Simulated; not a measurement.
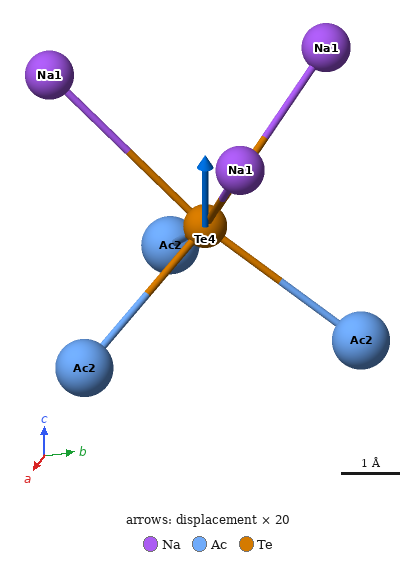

A relaxation of a crystal of NaAcTe$_{2}$ (built on the NaFeO2 type) (coarse preliminary run). The starting structure is drawn; blue arrows show the displacements (the part carried along by the change of the cell is left out), 20 times their true length.

A ball-and-stick model of the atoms within 4.2 Å of the atom that moves most (axes of the conventional cell (3 times the calculation's cell)), seen from a free direction. Lengths and directions refer to the drawn axes.

Case: volume 44.604 Å^3/atom.

The calculation used DFT PBEsol, scalar-relativistic, plane waves, PAW. Settings: plane-wave cutoff 600 eV; k-point mesh 4 × 4 × 4; occupations gaussian; smearing width 0.05 eV; no spin polarisation; cell relaxed at fixed volume; force threshold 0.04 eV/Å; at most 40 steps.

> Atoms of which element are displaced furthest, and by how much?

Tellurium: up to 0.069 Å, against 0.000 Å for actinium.

> What did the optimiser do to the structure, and how much energy did it gain?

The largest moves relative to the cell, 0.069 Å, are those of Te3 and Te4. Te4 goes along +c. Ac and Na stay in place. The drawn cell changes at constant volume: a = b 4.904 → 4.924 Å (+0.4 %), c 25.701 → 25.486 Å (−0.8 %). Among the contacts that change: Na1–Te4 3.775 → 3.725 Å, Ac2–Te4 3.348 → 3.387 Å. The space group stays R-3m (No. 166). The energy falls by 6.2 meV per atom in 1 accepted move (2 points after the start). Largest force component: 0.27 eV/Å at the start, 0.015 eV/Å at the end. Pressure: −2.52 GPa at the start and −3.18 GPa at the end. At 1 point the geometry stayed and the basis and grid were re-selected for the new cell (energy shift of less than 0.05 meV per atom at most each time).

The PBEsol fixed-volume relaxation behind this (4 atoms in its input) took 10 s of wall time on 4 threads of Arm Neoverse V1, with a peak memory of 0.98 GiB. Command: `dft run input.yaml --threads 4 --pin off --max-ram 8192MiB --backend cpu --events-out ev --progress --plain --runs-dir out`. The host was shared with other jobs. The program was a development build.
